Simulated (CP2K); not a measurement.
**SiH3S2F (SMILES F[SiH](S)S): PM3**

What is the vertical electron affinity of SiH3S2F at PM3? 

The calculation is run with CP2K 2026.2.

2 further runs of the same task are left out: 1 that didn't finish, 1 set aside as unsound or not needed.

**1. The system as given**

SiH3S2F: 7 atoms, total charge 0, spin state singlet. As SMILES, `F[SiH](S)S`. The shape is that of a PBE0-D4/def2-TZVP optimisation. This is one conformer, not always the lowest.

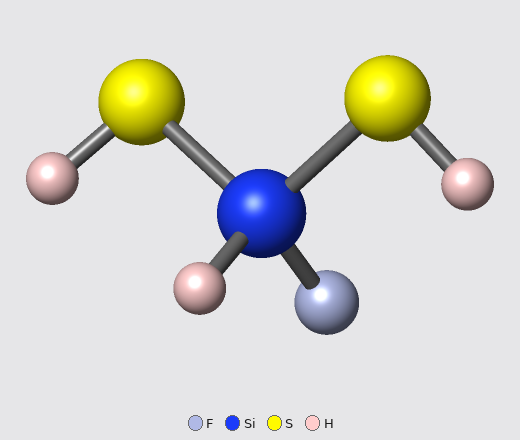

Viewed from a chosen angle; fluorine light blue, silicon blue, sulfur yellow, hydrogen pink.

**2. The energy at PM3**

Contents of job.inp:

```
&FORCE_EVAL
    METHOD QUICKSTEP
    &DFT
        ! Quickstep
        &QS
            METHOD PM3
            EPS_DEFAULT 1.0E-10
            &SE
                &COULOMB
                    CUTOFF [angstrom] 50
                    RC_RANGE [angstrom] 0
                &END COULOMB
                &EXCHANGE
                    CUTOFF [angstrom] 50
                    RC_RANGE [angstrom] 0
                &END EXCHANGE
            &END SE
        &END QS
        ! no periodic images
        &POISSON
            PERIODIC NONE
            POISSON_SOLVER ANALYTIC
        &END POISSON
        &SCF
            SCF_GUESS ATOMIC
            EPS_SCF 1.0E-07
            MAX_SCF 80
            ADDED_MOS 2
            &DIAGONALIZATION
                ALGORITHM STANDARD
            &END DIAGONALIZATION
            &MIXING
                METHOD DIRECT_P_MIXING
                ALPHA 0.4
            &END MIXING
        &END SCF
        ! extra output
        &PRINT
            &MOMENTS
                PERIODIC F
                REFERENCE COM
                MAX_MOMENT 1
            &END MOMENTS
            &MO ON
                ENERGIES T
                OCCUPATION_NUMBERS T
                NDIGITS 6
                &EACH
                    QS_SCF 0
                &END EACH
                ADD_LAST NUMERIC
            &END MO
            &HIRSHFELD OFF
            &END HIRSHFELD
        &END PRINT
    &END DFT
    ! structure
    &SUBSYS
        ! box in angstrom
        &CELL
            ABC 13.3 12.8 13.6
            PERIODIC NONE
        &END CELL
        &COORD
            UNIT bohr
            F     -2.1935941    -2.4103457     0.1848152
            Si     0.0173855    -0.3851262    -0.1428633
            S      1.5401268     0.8479201     3.3374453
            S     -1.4970410     2.9162254    -1.8122474
            H      1.9715513    -1.6746753    -1.6631480
            H      3.2556202    -1.0242316     3.4158689
            H     -2.9785863     1.6019208    -3.4060424
        &END COORD
        &TOPOLOGY
            &CENTER_COORDINATES
            &END CENTER_COORDINATES
        &END TOPOLOGY
    &END SUBSYS
&END FORCE_EVAL

&GLOBAL
    PROJECT job
    RUN_TYPE ENERGY
    PRINT_LEVEL MEDIUM
&END GLOBAL
```

Command:

```sh
$ OMP_NUM_THREADS=1 cp2k.psmp -i job.inp -o job.out
```

The program printed:

```text
CP2K| version string:                                       CP2K version 2026.2
[...]
 GLOBAL| Method name                                                        CP2K
[...]
 GLOBAL| Run type                                                         ENERGY
[...]
                             - Atoms:                                          7
[...]
                             - Spherical basis functions:                     19
[...]
 Number of electrons:                                                         26
[...]
     1 P_Mix/Diag. 0.40E+00    0.0     0.67899109       -30.9340521422 -3.09E+01
[...]
    21 DIIS/Diag.  0.24E-07    0.0     0.00000009       -34.3033736535  4.26E-14
  *** SCF run converged in    21 steps ***
  Core-core repulsion energy [eV]:                           1242.81214734238461
  Core Hamiltonian energy [eV]:                             -1519.33677794662503
  Two-electron integral energy [eV]:                        -1313.83527491046630
  Electronic energy [eV]:                                   -2176.25441540185830
  Total energy [eV]:                                         -933.44226805947346
  Atomic reference energy [eV]:                               929.48902947723457
  Heat of formation [kcal/mol]:                               -91.16385463952565
[...]
 SE_DIPOLE| Moment [Debye]         -0.90735706       2.41553741       1.42215370
 SE_DIPOLE| Derivative [a.u.]       0.00000000       0.00000000       0.00000000
 ENERGY| Total FORCE_EVAL ( QS ) energy [hartree]            -34.303373653470786
[...]
```

Wall time 1 s (1 thread of Intel Xeon 6975P-C (Granite Rapids), shared host); peak memory 0.18 GiB.

**3. The doublet anion at the same level**

Contents of gas.inp:

```
&FORCE_EVAL
    METHOD QUICKSTEP
    &DFT
        CHARGE -1
        MULTIPLICITY 2
        SPIN_POLARIZED T
        &QS
            METHOD PM3
            EPS_DEFAULT 1.0E-10
            &SE
                &COULOMB
                    CUTOFF [angstrom] 50
                    RC_RANGE [angstrom] 0
                &END COULOMB
                &EXCHANGE
                    CUTOFF [angstrom] 50
                    RC_RANGE [angstrom] 0
                &END EXCHANGE
            &END SE
        &END QS
        &POISSON
            PERIODIC NONE
            POISSON_SOLVER ANALYTIC
        &END POISSON
        &SCF
            SCF_GUESS ATOMIC
            EPS_SCF 1.0E-07
            MAX_SCF 150
            ADDED_MOS 4
            &DIAGONALIZATION
                ALGORITHM STANDARD
            &END DIAGONALIZATION
            &MIXING
                METHOD DIRECT_P_MIXING
                ALPHA 0.4
            &END MIXING
        &END SCF
        &PRINT
            &MOMENTS
                PERIODIC F
                REFERENCE COM
                MAX_MOMENT 1
            &END MOMENTS
            &MO ON
                ENERGIES T
                OCCUPATION_NUMBERS T
                NDIGITS 6
                &EACH
                    QS_SCF 0
                &END EACH
                ADD_LAST NUMERIC
            &END MO
            &HIRSHFELD OFF
            &END HIRSHFELD
        &END PRINT
    &END DFT
    &SUBSYS
        &CELL
            ABC [angstrom] 13.3 12.8 13.6
            PERIODIC NONE
        &END CELL
        &COORD
            UNIT bohr
            F     -2.1935941    -2.4103457     0.1848152
            Si     0.0173855    -0.3851262    -0.1428633
            S      1.5401268     0.8479201     3.3374453
            S     -1.4970410     2.9162254    -1.8122474
            H      1.9715513    -1.6746753    -1.6631480
            H      3.2556202    -1.0242316     3.4158689
            H     -2.9785863     1.6019208    -3.4060424
        &END COORD
        &TOPOLOGY
            &CENTER_COORDINATES
            &END CENTER_COORDINATES
        &END TOPOLOGY
    &END SUBSYS
&END FORCE_EVAL

&GLOBAL
    PROJECT_NAME gas
    RUN_TYPE ENERGY
    PRINT_LEVEL MEDIUM
&END GLOBAL
```

Command:

```sh
$ OMP_NUM_THREADS=1 cp2k.psmp -i gas.inp -o gas.out
```

The program printed:

```text
CP2K| version string:                                       CP2K version 2026.2
[...]
 GLOBAL| Method name                                                        CP2K
[...]
 GLOBAL| Run type                                                         ENERGY
[...]
                             - Atoms:                                          7
[...]
                             - Spherical basis functions:                     19
[...]
 Number of electrons:                                                         14
[...]
     1 P_Mix/Diag. 0.40E+00    0.0     0.34212754       -31.2423952517 -3.12E+01
[...]
    36 DIIS/Diag.  0.89E-07    0.0     0.00000009       -34.3839985887 -7.32E-13
  *** SCF run converged in    36 steps ***
  Core-core repulsion energy [eV]:                           1242.81214734238461
  Core Hamiltonian energy [eV]:                             -1547.07496181618376
  Two-electron integral energy [eV]:                        -1262.74673929111054
  Electronic energy [eV]:                                   -2178.44833146173914
  Total energy [eV]:                                         -935.63618411935431
  Atomic reference energy [eV]:                               929.48902947723457
  Heat of formation [kcal/mol]:                              -141.75676488604469
[...]
 SE_DIPOLE| Moment [Debye]          0.29760957       2.97187094       1.59758297
 SE_DIPOLE| Derivative [a.u.]       0.00000000       0.00000000       0.00000000
 ENERGY| Total FORCE_EVAL ( QS ) energy [hartree]            -34.383998588661363
[...]
```

It took 1.1 s on 1 thread of Intel Xeon 6975P-C (Granite Rapids), shared host; peak memory 0.18 GiB.

**4. Summary of results**

Level: PM3.

| quantity | value |
| --- | --- |
| singlet SiH3S2F: total energy | -34.30337 Eh |
| singlet SiH3S2F: dipole moment | 2.95 D |
| singlet SiH3S2F: HOMO energy | -9.59 eV |
| singlet SiH3S2F: LUMO energy | -2.06 eV |
| singlet SiH3S2F: HOMO–LUMO gap | 7.53 eV |
| singlet SiH3S2F: heat of formation | -91.2 kcal/mol |
| doublet anion: total energy | -34.38400 Eh |
| doublet anion: HOMO energy (highest over α and β) | -2.32 eV |
| doublet anion: LUMO energy (lowest over α and β) | 2.89 eV |
| doublet anion: heat of formation | -141.8 kcal/mol |
| vertical electron affinity (to the doublet anion) | 2.194 eV |

In words: At fixed nuclei the extra electron is bound by 2.19 eV (51 kcal/mol). A minimal valence basis can't be trusted even for the sign of an electron affinity.
